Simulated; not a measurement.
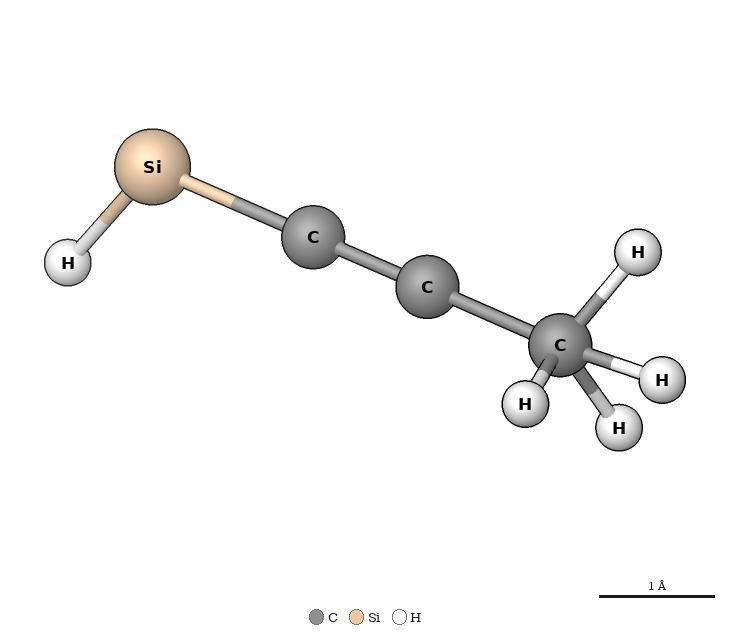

Starting geometry of the run.

The calculation was set up as follows.

```yaml
crystal:
  periodic: [false, false, false]
  atoms:
    - {symbol: C, position_ang: [-0.294893, -0.584235, -0.245532]}
    - {symbol: C, position_ang: [0.227683, 0.437787, 0.173492]}
    - {symbol: C, position_ang: [0.832782, 1.630228, 0.669306]}
    - {symbol: Si, position_ang: [-1.027730, -2.025555, -0.842252]}
    - {symbol: H, position_ang: [0.700746, 2.453916, -0.037538]}
    - {symbol: H, position_ang: [1.896967, 1.469945, 0.863827]}
    - {symbol: H, position_ang: [1.262713, 2.551737, 0.968607]}
    - {symbol: H, position_ang: [-0.517180, -3.341177, -0.429311]}
    - {symbol: H, position_ang: [0.350071, 1.906972, 1.614814]}
basis:
  gaussian: {orbitals: def2-SVP}
total_charge: 1
hamiltonian: {xc: pbe, dispersion: d4}
relax: {f_tol: 0.03, max_steps: 250}
```

Command:

```sh
dft run in.yaml --threads 2 --pin off --events-out ev --progress --plain --max-ram 4352MiB
```

Output (its end):

```
960 factors; their error is unknown
mean field -11044.31308654 eV, -405.8710198259 hartree, gradient 1.0e-5 eV, S^2 0.000000; 1 other end points of the search recorded, 0 dependent functions left out
the calculation of the forces begins
reference -11044.31312229 eV, -405.8710211400 hartree; 18, 18 occupied and 67, 67 virtual orbitals, 960 factors
Total energy: -11044.44606217 eV, -405.8759065902 hartree
Atom 0 at    -0.098406    -1.015035     0.002974 Å, force     0.011035     0.012554     0.012498 eV/Å
Atom 1 at     0.454627     0.000673     0.559936 Å, force     0.003843    -0.004344    -0.001004 eV/Å
Atom 2 at     1.055849     1.006448     1.195153 Å, force    -0.002455     0.018264     0.002919 eV/Å
Atom 3 at    -1.005888    -2.000115    -1.143203 Å, force    -0.015950    -0.013861    -0.014793 eV/Å
Atom 4 at     0.527005     3.276190    -0.393276 Å, force    -0.002776    -0.001825    -0.007303 eV/Å
Atom 5 at     2.109836     1.267136     0.977520 Å, force    -0.008901    -0.002378     0.005895 eV/Å
Atom 6 at     0.801859     3.768378     0.131019 Å, force     0.004316     0.001447     0.006147 eV/Å
Atom 7 at    -0.932275    -3.399760    -0.558144 Å, force     0.002314     0.000100     0.001068 eV/Å
Atom 8 at     0.518552     1.595703     1.963434 Å, force     0.008574    -0.009957    -0.005426 eV/Å
Dipole moment:     0.029595    -0.041298     0.057947 e Å
```

The calculation behind this (9 atoms in its input) took 27 s (wall time) on 2 threads of Arm Neoverse V2. The host was shared with other jobs. The program was a development build.
